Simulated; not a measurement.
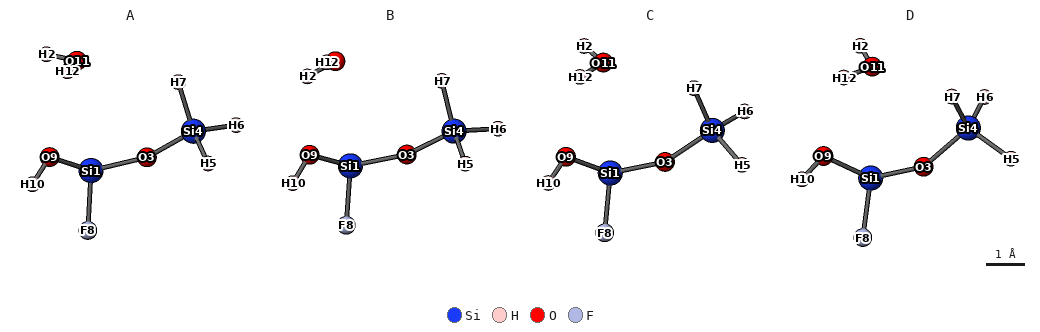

4 geometries from one relaxation of Si$_{2}$H$_{6}$O$_{3}$F (multiplicity 2), in shuffled order. The picture is a ball-and-stick view, seen at a tilt.

The run was meant to prepare an end point of a later path (reaction) calculation, from a guessed geometry; whether the relaxed structure still is that end point isn't judged here.

The calculation used UHF/def2-SVP. Settings: collinear spin; force threshold 0.03 eV/Å; at most 50 steps.

Q: Order the frames from highest to lowest energy.

A: B, A, C, D. They are steps 0, 6, 12, 23, at +4.58 kcal/mol, +1.99 kcal/mol, +1.21 kcal/mol relative to the last. The atom that moves furthest after the best rigid fit is H6 (1.26 Å). By element the largest moves are H 1.26 Å, F 0.54 Å, O 0.53 Å, Si 0.36 Å. Near-neighbour distances that change, for instance: H2–O11 0.972 → 0.945 Å, O3–Si4 1.647 → 1.654 Å, O11–H12 0.953 → 0.949 Å, Si1–F8 1.618 → 1.614 Å. Among the angles between lasting bonds that change: Si1–O3–Si4 160.5° → 151.4°, H2–O11–H12 104.0° → 106.2°, O3–Si4–H5 109.4° → 107.2°. Among other motions, groups turn about O3–Si4 by about 105°, Si1–O3 by about 50°. The energy falls by 4.58 kcal/mol in 20 accepted moves (23 points after the start). The largest force component goes from 1.2 to 0.018 eV/Å. The line search rejected the trial steps at points 3, 8, 17 of the run, counted from 0.

Limits of the set-up: the start holds two separate molecules, 2.5 Å apart at their closest, whose relative position is a soft coordinate and is computed without a dispersion correction; Hartree-Fock leaves out electron correlation.

Time and hardware: the run behind this (12 atoms in its input) needed 37 s of wall time on 4 threads of Arm Neoverse V1, with a peak memory of 0.38 GiB. The command was `dft run input.yaml --threads 4 --pin off --max-ram 5120MiB --backend cpu --events-out ev --progress --plain --runs-dir out`. The host was shared, so the time is rough. The program was a development build.
